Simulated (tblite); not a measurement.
# Geometry relaxation, with input and output: C5H12O

System: C5H12O.
Method: GFN2-xTB geometry optimisation, gas phase (tblite 0.8.0).

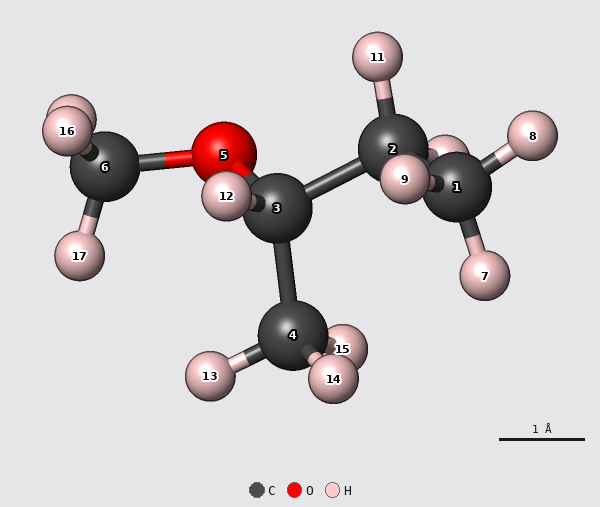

Figure 1. The structure as given in the input (ball-and-stick view, seen at a tilt; atoms are numbered from 1 in the order of the input).

## Summary

| quantity | value |
| --- | --- |
| outcome | converged |
| total energy | −568.3204 eV |
| hardware | 1 CPU thread, shared host |
| peak memory | 0.18 GiB |

## Input file
```
{"job": {"xc": "GFN2-xTB", "basis": "xTB", "kind": "relax"}, "charge": 0, "multiplicity": 1}
C     -2.310300    -0.407200    -0.395700
C     -0.886400    -0.671600    -0.817700
C      0.172800    -0.054800     0.130400
C      0.119900     1.482700     0.088600
O      1.440900    -0.512100    -0.325800
C      2.444700    -0.481000     0.666000
H     -2.569300     0.659400    -0.488400
H     -2.999800    -0.956700    -1.035700
H     -2.491800    -0.720900     0.639800
H     -0.724500    -0.329300    -1.831700
H     -0.724900    -1.763500    -0.839900
H     -0.015900    -0.415800     1.149700
H      0.888000     1.907000     0.751700
H     -0.839700     1.860300     0.435600
H      0.309200     1.858600    -0.912300
H      2.159800    -1.101800     1.533600
H      2.650400     0.545700     1.001300
H      3.368000    -0.892700     0.238900
```

The first line tells a small driver script what to run in tblite; the rest is the geometry in Å.

Launch command:
```bash
OMP_NUM_THREADS=1 python <driver script> task.json out
```

## Log
```
step      E/eV     max force
  0    -568.27076    0.913
  1    -568.29770    0.228
  2    -568.30188    0.191
  3    -568.30791    0.136
  4    -568.31000    0.126
  5    -568.31195    0.121
  6    -568.31268    0.103
  7    -568.31338    0.065
  8    -568.31390    0.069
  9    -568.31429    0.057
 10    -568.31454    0.044
 11    -568.31478    0.043
 12    -568.31504    0.047
 13    -568.31529    0.041
 14    -568.31547    0.029
 15    -568.31547    0.029
 16    -568.31554    0.024
 17    -568.31569    0.022
 18    -568.31572    0.021
 19    -568.31580    0.015
 20    -568.31585    0.017
 21    -568.31592    0.024
 22    -568.31599    0.032
 23    -568.31608    0.031
 24    -568.31616    0.021
 25    -568.31625    0.025
 26    -568.31634    0.025
 27    -568.31642    0.022
 28    -568.31649    0.021
 29    -568.31655    0.022
 30    -568.31661    0.026
 31    -568.31668    0.022
 32    -568.31674    0.019
 33    -568.31679    0.016
 34    -568.31684    0.020
 35    -568.31691    0.022
 36    -568.31701    0.025
 37    -568.31713    0.030
 38    -568.31723    0.027
 39    -568.31730    0.018
 40    -568.31737    0.021
 41    -568.31744    0.020
 42    -568.31751    0.021
 43    -568.31757    0.017
 44    -568.31765    0.020
 45    -568.31774    0.032
 46    -568.31784    0.035
 47    -568.31793    0.025
 48    -568.31798    0.016
 49    -568.31802    0.014
 50    -568.31805    0.013
 51    -568.31807    0.012
 52    -568.31809    0.010
 53    -568.31812    0.013
 54    -568.31816    0.018
 55    -568.31822    0.027
 56    -568.31831    0.030
 57    -568.31840    0.025
 58    -568.31848    0.020
 59    -568.31855    0.023
 60    -568.31861    0.021
 61    -568.31867    0.015
 62    -568.31872    0.012
 63    -568.31874    0.015
 64    -568.31878    0.012
 65    -568.31881    0.011
 66    -568.31884    0.012
 67    -568.31886    0.011
 68    -568.31889    0.014
 69    -568.31893    0.014
 70    -568.31897    0.018
 71    -568.31903    0.022
 72    -568.31911    0.025
 73    -568.31923    0.031
 74    -568.31937    0.036
 75    -568.31950    0.031
 76    -568.31961    0.024
 77    -568.31970    0.020
 78    -568.31972    0.039
 79    -568.31981    0.021
 80    -568.31985    0.014
 81    -568.31991    0.012
 82    -568.31994    0.011
 83    -568.31997    0.011
 84    -568.31998    0.011
 85    -568.32000    0.010
 86    -568.32001    0.009
 87    -568.32003    0.009
 88    -568.32004    0.011
 89    -568.32005    0.011
 90    -568.32007    0.011
 91    -568.32010    0.010
 92    -568.32012    0.010
 93    -568.32014    0.011
 94    -568.32016    0.014
 95    -568.32019    0.015
 96    -568.32022    0.012
 97    -568.32025    0.007
 98    -568.32026    0.008
 99    -568.32027    0.008
100    -568.32028    0.009
101    -568.32029    0.006
102    -568.32030    0.006
103    -568.32030    0.005
104    -568.32031    0.006
105    -568.32031    0.005
106    -568.32032    0.005
107    -568.32032    0.005
108    -568.32033    0.005
109    -568.32033    0.005
110    -568.32034    0.005
111    -568.32034    0.005
112    -568.32035    0.005
113    -568.32035    0.005
114    -568.32036    0.005
115    -568.32037    0.005
116    -568.32037    0.007
117    -568.32038    0.007
118    -568.32039    0.006
119    -568.32040    0.006
120    -568.32041    0.005
121    -568.32041    0.004
122    -568.32041    0.003
```

## Trajectory as extended XYZ (Å, eV, eV/Å), 12 frames, from step=0 to step=122
```
18
Properties=species:S:1:pos:R:3:forces:R:3 step=0 energy=-568.27076
C    -2.3103   -0.4072   -0.3957   -0.6090   0.4350   0.2200
C    -0.8864   -0.6716   -0.8177    0.4820  -0.5960   0.3140
C     0.1728   -0.0548    0.1304   -0.2550   0.2920  -0.8270
C     0.1199    1.4827    0.0886    0.1990   0.1340   0.5230
O     1.4409   -0.5121   -0.3258    0.1690  -0.1410   0.3760
C     2.4447   -0.4810    0.6660    0.0560  -0.0860  -0.0470
H    -2.5693    0.6594   -0.4884    0.1290  -0.3920   0.1010
H    -2.9998   -0.9567   -1.0357    0.0510  -0.0140   0.0250
H    -2.4918   -0.7209    0.6398    0.0980   0.1080  -0.2520
H    -0.7245   -0.3293   -1.8317    0.1310   0.2590  -0.1570
H    -0.7249   -1.7635   -0.8399    0.0590   0.3060   0.1060
H    -0.0159   -0.4158    1.1497    0.0390   0.0240   0.0780
H     0.8880    1.9070    0.7517   -0.2050  -0.1590  -0.1870
H    -0.8397    1.8603    0.4356    0.0140  -0.1260  -0.0450
H     0.3092    1.8586   -0.9123   -0.0280  -0.1610  -0.0700
H     2.1598   -1.1018    1.5336    0.0320   0.1800  -0.1220
H     2.6504    0.5457    1.0013   -0.0330  -0.1450   0.0310
H     3.3680   -0.8927    0.2389   -0.3290   0.0830  -0.0670
18
Properties=species:S:1:pos:R:3:forces:R:3 step=11 energy=-568.31478
C    -2.3143   -0.4022   -0.3956    0.0120  -0.0070  -0.0080
C    -0.8754   -0.6728   -0.8166    0.0140  -0.0090   0.0030
C     0.1654   -0.0447    0.1169    0.0000  -0.0060  -0.0030
C     0.1210    1.4830    0.0928   -0.0090   0.0030   0.0200
O     1.4324   -0.5276   -0.3092   -0.0230  -0.0320  -0.0170
C     2.4360   -0.4839    0.6681   -0.0060  -0.0040  -0.0120
H    -2.5594    0.6530   -0.4812    0.0030   0.0010   0.0030
H    -2.9968   -0.9582   -1.0332   -0.0040  -0.0100  -0.0090
H    -2.4787   -0.7139    0.6336    0.0060   0.0020   0.0090
H    -0.7038   -0.3038   -1.8287    0.0100   0.0170   0.0110
H    -0.6938   -1.7490   -0.8248   -0.0050  -0.0070  -0.0140
H    -0.0205   -0.3967    1.1469   -0.0140   0.0170  -0.0070
H     0.8839    1.8943    0.7488    0.0080   0.0300   0.0010
H    -0.8459    1.8352    0.4355   -0.0240   0.0280   0.0030
H     0.3008    1.8417   -0.9177   -0.0110  -0.0110   0.0030
H     2.1630   -1.0879    1.5428    0.0050  -0.0200   0.0220
H     2.6472    0.5371    1.0036    0.0230   0.0250  -0.0060
H     3.3300   -0.8973    0.2063    0.0160  -0.0180   0.0020
18
Properties=species:S:1:pos:R:3:forces:R:3 step=22 energy=-568.31599
C    -2.3131   -0.4050   -0.3974   -0.0050   0.0030   0.0050
C    -0.8737   -0.6706   -0.8174   -0.0010   0.0010  -0.0010
C     0.1631   -0.0434    0.1209    0.0050  -0.0110   0.0060
C     0.1175    1.4853    0.0948    0.0010  -0.0010   0.0010
O     1.4278   -0.5350   -0.3027    0.0090   0.0010  -0.0120
C     2.4381   -0.4882    0.6683   -0.0040   0.0020   0.0000
H    -2.5589    0.6501   -0.4815   -0.0120   0.0020  -0.0050
H    -2.9953   -0.9632   -1.0341    0.0060   0.0040  -0.0050
H    -2.4760   -0.7158    0.6324    0.0040  -0.0060   0.0050
H    -0.6988   -0.2925   -1.8253   -0.0010   0.0040  -0.0060
H    -0.6922   -1.7468   -0.8334    0.0140   0.0030  -0.0050
H    -0.0273   -0.3929    1.1495   -0.0130   0.0010   0.0290
H     0.8807    1.9044    0.7463    0.0130  -0.0020  -0.0070
H    -0.8486    1.8416    0.4378   -0.0110  -0.0090  -0.0020
H     0.2925    1.8381   -0.9184    0.0010   0.0080  -0.0030
H     2.1697   -1.0850    1.5502   -0.0020   0.0020   0.0040
H     2.6572    0.5352    0.9932    0.0110   0.0040  -0.0070
H     3.3287   -0.9100    0.2051   -0.0140  -0.0060   0.0010
18
Properties=species:S:1:pos:R:3:forces:R:3 step=33 energy=-568.31679
C    -2.3149   -0.4100   -0.3990    0.0030   0.0010   0.0040
C    -0.8728   -0.6632   -0.8178    0.0040  -0.0010  -0.0030
C     0.1617   -0.0413    0.1265    0.0010  -0.0060   0.0030
C     0.1167    1.4870    0.0960    0.0020  -0.0070   0.0040
O     1.4248   -0.5387   -0.2949   -0.0020   0.0070  -0.0030
C     2.4410   -0.4905    0.6698   -0.0060   0.0010  -0.0030
H    -2.5714    0.6427   -0.4809    0.0030   0.0060  -0.0050
H    -2.9900   -0.9722   -1.0396   -0.0010   0.0000   0.0020
H    -2.4770   -0.7240    0.6299    0.0000  -0.0150   0.0060
H    -0.6988   -0.2720   -1.8209    0.0000  -0.0050  -0.0090
H    -0.6831   -1.7376   -0.8463   -0.0030  -0.0030  -0.0020
H    -0.0349   -0.3875    1.1559    0.0040  -0.0050   0.0030
H     0.8851    1.9081    0.7401   -0.0010   0.0040  -0.0020
H    -0.8496    1.8385    0.4445    0.0090   0.0130  -0.0020
H     0.2832    1.8365   -0.9201    0.0010   0.0110   0.0100
H     2.1679   -1.0646    1.5653   -0.0040   0.0060  -0.0020
H     2.6849    0.5344    0.9729   -0.0080   0.0010  -0.0130
H     3.3184   -0.9395    0.2071   -0.0030  -0.0060   0.0130
18
Properties=species:S:1:pos:R:3:forces:R:3 step=44 energy=-568.31765
C    -2.3149   -0.4204   -0.3996    0.0000   0.0090   0.0060
C    -0.8715   -0.6587   -0.8221   -0.0100   0.0020  -0.0070
C     0.1603   -0.0389    0.1263   -0.0090   0.0030  -0.0110
C     0.1208    1.4909    0.1020    0.0020  -0.0120  -0.0030
O     1.4201   -0.5425   -0.2959    0.0000   0.0040   0.0060
C     2.4362   -0.4894    0.6677    0.0060   0.0060   0.0040
H    -2.5778    0.6317   -0.4711    0.0000   0.0050  -0.0010
H    -2.9871   -0.9809   -1.0454    0.0070   0.0070   0.0170
H    -2.4717   -0.7450    0.6270   -0.0090  -0.0140  -0.0080
H    -0.7011   -0.2585   -1.8224   -0.0020   0.0000  -0.0060
H    -0.6738   -1.7316   -0.8605   -0.0020   0.0030   0.0030
H    -0.0374   -0.3883    1.1554    0.0000   0.0070  -0.0160
H     0.8963    1.9070    0.7415   -0.0130  -0.0110  -0.0020
H    -0.8412    1.8476    0.4588    0.0160  -0.0110  -0.0060
H     0.2815    1.8462   -0.9133    0.0000  -0.0060   0.0130
H     2.1435   -1.0201    1.5836    0.0050   0.0090  -0.0010
H     2.7082    0.5395    0.9296    0.0090   0.0020   0.0070
H     3.3009   -0.9822    0.2266    0.0010  -0.0020   0.0030
18
Properties=species:S:1:pos:R:3:forces:R:3 step=55 energy=-568.31822
C    -2.3155   -0.4246   -0.3973    0.0060   0.0020  -0.0010
C    -0.8731   -0.6554   -0.8298   -0.0160  -0.0060  -0.0030
C     0.1600   -0.0403    0.1206   -0.0160  -0.0070  -0.0060
C     0.1242    1.4887    0.1038    0.0000  -0.0060  -0.0010
O     1.4213   -0.5446   -0.2950   -0.0060  -0.0160   0.0000
C     2.4365   -0.4832    0.6695    0.0010   0.0020   0.0000
H    -2.5792    0.6287   -0.4542   -0.0040  -0.0170   0.0070
H    -2.9894   -0.9788   -1.0473    0.0110   0.0210   0.0120
H    -2.4690   -0.7658    0.6250    0.0040   0.0080  -0.0190
H    -0.7101   -0.2491   -1.8292    0.0010   0.0010   0.0110
H    -0.6747   -1.7278   -0.8749    0.0080   0.0010  -0.0040
H    -0.0437   -0.3915    1.1476    0.0060  -0.0030   0.0010
H     0.9007    1.8950    0.7477   -0.0110   0.0120   0.0000
H    -0.8369    1.8449    0.4625    0.0070   0.0010  -0.0040
H     0.2867    1.8508   -0.9086    0.0040  -0.0050   0.0060
H     2.1304   -0.9765    1.6016   -0.0010   0.0040   0.0010
H     2.7327    0.5470    0.8987    0.0040   0.0030   0.0020
H     3.2902   -1.0110    0.2478    0.0030   0.0040  -0.0020
18
Properties=species:S:1:pos:R:3:forces:R:3 step=66 energy=-568.31884
C    -2.3139   -0.4255   -0.3928    0.0040  -0.0020  -0.0040
C    -0.8754   -0.6530   -0.8383    0.0040   0.0000   0.0020
C     0.1585   -0.0504    0.1191    0.0010  -0.0030   0.0010
C     0.1275    1.4788    0.1048    0.0010  -0.0010   0.0020
O     1.4186   -0.5631   -0.2888   -0.0060  -0.0040  -0.0090
C     2.4370   -0.4745    0.6709   -0.0080   0.0030  -0.0080
H    -2.5724    0.6297   -0.4222   -0.0040  -0.0030   0.0020
H    -2.9961   -0.9583   -1.0506    0.0020  -0.0040  -0.0040
H    -2.4620   -0.7895    0.6219   -0.0040  -0.0020  -0.0040
H    -0.7162   -0.2303   -1.8313   -0.0030   0.0050   0.0030
H    -0.6751   -1.7239   -0.9026   -0.0060  -0.0010   0.0080
H    -0.0515   -0.4038    1.1443   -0.0060   0.0050   0.0040
H     0.8920    1.8877    0.7609    0.0050  -0.0040   0.0020
H    -0.8385    1.8350    0.4489   -0.0020   0.0050  -0.0030
H     0.3042    1.8406   -0.9052    0.0100   0.0030   0.0020
H     2.1238   -0.9211    1.6237    0.0090  -0.0050   0.0030
H     2.7484    0.5602    0.8544    0.0040   0.0060   0.0000
H     3.2823   -1.0323    0.2713    0.0000   0.0020   0.0030
18
Properties=species:S:1:pos:R:3:forces:R:3 step=77 energy=-568.31970
C    -2.3231   -0.4339   -0.3910    0.0030  -0.0070  -0.0020
C    -0.8842   -0.6453   -0.8407    0.0190  -0.0020   0.0030
C     0.1506   -0.0614    0.1266    0.0100   0.0090   0.0060
C     0.1465    1.4683    0.1098    0.0000   0.0030   0.0080
O     1.4035   -0.5995   -0.2707   -0.0070   0.0040  -0.0090
C     2.4386   -0.4592    0.6655   -0.0160   0.0010  -0.0110
H    -2.5849    0.6208   -0.3755    0.0070   0.0030   0.0000
H    -2.9998   -0.9394   -1.0750   -0.0190  -0.0060   0.0010
H    -2.4732   -0.8422    0.6060   -0.0170   0.0020   0.0060
H    -0.7260   -0.2028   -1.8248   -0.0060   0.0000  -0.0070
H    -0.6838   -1.7146   -0.9234    0.0100  -0.0080  -0.0100
H    -0.0759   -0.4100    1.1504    0.0050   0.0110   0.0020
H     0.8846    1.8665    0.8019    0.0000  -0.0020   0.0000
H    -0.8291    1.8401    0.4078   -0.0010   0.0030  -0.0090
H     0.3763    1.8266   -0.8912    0.0030  -0.0080   0.0120
H     2.1383   -0.8432    1.6494    0.0100   0.0040  -0.0040
H     2.7595    0.5831    0.7760    0.0080  -0.0100   0.0080
H     3.2732   -1.0477    0.2873   -0.0080   0.0040   0.0070
18
Properties=species:S:1:pos:R:3:forces:R:3 step=88 energy=-568.32004
C    -2.3272   -0.4401   -0.3903    0.0020   0.0010   0.0030
C    -0.8869   -0.6444   -0.8405    0.0000   0.0000  -0.0030
C     0.1474   -0.0638    0.1300   -0.0020   0.0020  -0.0010
C     0.1530    1.4656    0.1126    0.0000   0.0030   0.0030
O     1.3978   -0.6083   -0.2654   -0.0030   0.0000  -0.0020
C     2.4384   -0.4534    0.6620    0.0000  -0.0030  -0.0020
H    -2.5847    0.6154   -0.3605   -0.0040   0.0020   0.0010
H    -3.0060   -0.9333   -1.0818    0.0060  -0.0020   0.0000
H    -2.4829   -0.8609    0.6007    0.0020  -0.0010   0.0040
H    -0.7329   -0.1931   -1.8215    0.0030   0.0010  -0.0030
H    -0.6803   -1.7118   -0.9336   -0.0020  -0.0030   0.0010
H    -0.0826   -0.4094    1.1541    0.0020   0.0010  -0.0010
H     0.8786    1.8591    0.8200    0.0020   0.0030   0.0080
H    -0.8260    1.8450    0.3884   -0.0070   0.0010  -0.0080
H     0.4079    1.8205   -0.8831   -0.0010   0.0000  -0.0010
H     2.1433   -0.8145    1.6559   -0.0030   0.0020   0.0000
H     2.7670    0.5886    0.7485    0.0040  -0.0050   0.0020
H     3.2674   -1.0550    0.2928    0.0010  -0.0010  -0.0010
18
Properties=species:S:1:pos:R:3:forces:R:3 step=99 energy=-568.32027
C    -2.3278   -0.4439   -0.3869   -0.0030  -0.0010   0.0020
C    -0.8878   -0.6412   -0.8410   -0.0080  -0.0020  -0.0020
C     0.1464   -0.0629    0.1308   -0.0040  -0.0020  -0.0040
C     0.1548    1.4665    0.1142    0.0030   0.0020  -0.0010
O     1.3952   -0.6099   -0.2652    0.0010  -0.0010  -0.0010
C     2.4388   -0.4523    0.6584    0.0010  -0.0020   0.0020
H    -2.5890    0.6105   -0.3455    0.0000  -0.0030  -0.0050
H    -3.0050   -0.9327   -1.0831   -0.0010   0.0020   0.0050
H    -2.4816   -0.8749    0.6002    0.0040  -0.0020   0.0000
H    -0.7369   -0.1854   -1.8206    0.0020   0.0020   0.0030
H    -0.6794   -1.7079   -0.9391    0.0020   0.0020  -0.0010
H    -0.0849   -0.4097    1.1542    0.0010   0.0040   0.0000
H     0.8603    1.8591    0.8424    0.0030   0.0020   0.0040
H    -0.8314    1.8485    0.3595   -0.0010  -0.0050  -0.0010
H     0.4386    1.8193   -0.8744    0.0020   0.0040  -0.0030
H     2.1404   -0.7932    1.6582   -0.0030  -0.0010   0.0050
H     2.7808    0.5867    0.7275   -0.0030   0.0010   0.0000
H     3.2598   -1.0703    0.2987    0.0050  -0.0010  -0.0030
18
Properties=species:S:1:pos:R:3:forces:R:3 step=110 energy=-568.32034
C    -2.3277   -0.4437   -0.3852    0.0010  -0.0010   0.0010
C    -0.8880   -0.6414   -0.8406   -0.0030   0.0000  -0.0020
C     0.1473   -0.0614    0.1293   -0.0010  -0.0040  -0.0020
C     0.1552    1.4681    0.1123   -0.0010  -0.0020   0.0000
O     1.3959   -0.6090   -0.2669    0.0030   0.0020  -0.0010
C     2.4383   -0.4547    0.6584    0.0020   0.0010   0.0030
H    -2.5896    0.6107   -0.3488   -0.0010  -0.0040  -0.0010
H    -3.0060   -0.9359   -1.0780    0.0020   0.0000   0.0030
H    -2.4794   -0.8705    0.6040    0.0020   0.0010   0.0000
H    -0.7381   -0.1868   -1.8208    0.0010   0.0000   0.0010
H    -0.6787   -1.7082   -0.9368   -0.0010   0.0040  -0.0030
H    -0.0830   -0.4069    1.1533   -0.0010   0.0010   0.0010
H     0.8541    1.8615    0.8464    0.0030   0.0020   0.0010
H    -0.8338    1.8473    0.3500   -0.0020   0.0040   0.0020
H     0.4457    1.8226   -0.8737    0.0020  -0.0030  -0.0030
H     2.1409   -0.8058    1.6551    0.0010   0.0000   0.0000
H     2.7749    0.5855    0.7370   -0.0030   0.0000   0.0010
H     3.2631   -1.0650    0.2936   -0.0030  -0.0010   0.0000
18
Properties=species:S:1:pos:R:3:forces:R:3 step=122 energy=-568.32041
C    -2.3273   -0.4464   -0.3823    0.0000  -0.0010   0.0010
C    -0.8888   -0.6380   -0.8433    0.0020   0.0010   0.0010
C     0.1466   -0.0605    0.1280    0.0030   0.0010  -0.0010
C     0.1574    1.4691    0.1101    0.0000   0.0000   0.0000
O     1.3952   -0.6094   -0.2663    0.0020  -0.0010  -0.0010
C     2.4367   -0.4561    0.6604    0.0000  -0.0010   0.0000
H    -2.5949    0.6067   -0.3490   -0.0010   0.0000   0.0020
H    -3.0064   -0.9453   -1.0692    0.0000   0.0000  -0.0010
H    -2.4711   -0.8698    0.6094   -0.0020  -0.0010   0.0010
H    -0.7424   -0.1779   -1.8215    0.0000   0.0010   0.0000
H    -0.6771   -1.7036   -0.9459    0.0010   0.0000   0.0000
H    -0.0855   -0.4057    1.1517   -0.0010   0.0020  -0.0020
H     0.8520    1.8624    0.8486    0.0010  -0.0010  -0.0010
H    -0.8324    1.8510    0.3401   -0.0010   0.0010   0.0000
H     0.4560    1.8209   -0.8746    0.0000   0.0010   0.0000
H     2.1393   -0.8104    1.6561   -0.0010   0.0010  -0.0020
H     2.7719    0.5842    0.7419   -0.0020  -0.0020   0.0000
H     3.2619   -1.0648    0.2939    0.0000   0.0010   0.0020
```

Run time: the GFN2-xTB geometry optimisation behind this (18 atoms in its input) took 0.42 s of wall time on one thread of Arm Neoverse V2. The machine was shared with other jobs, which can slow a run.
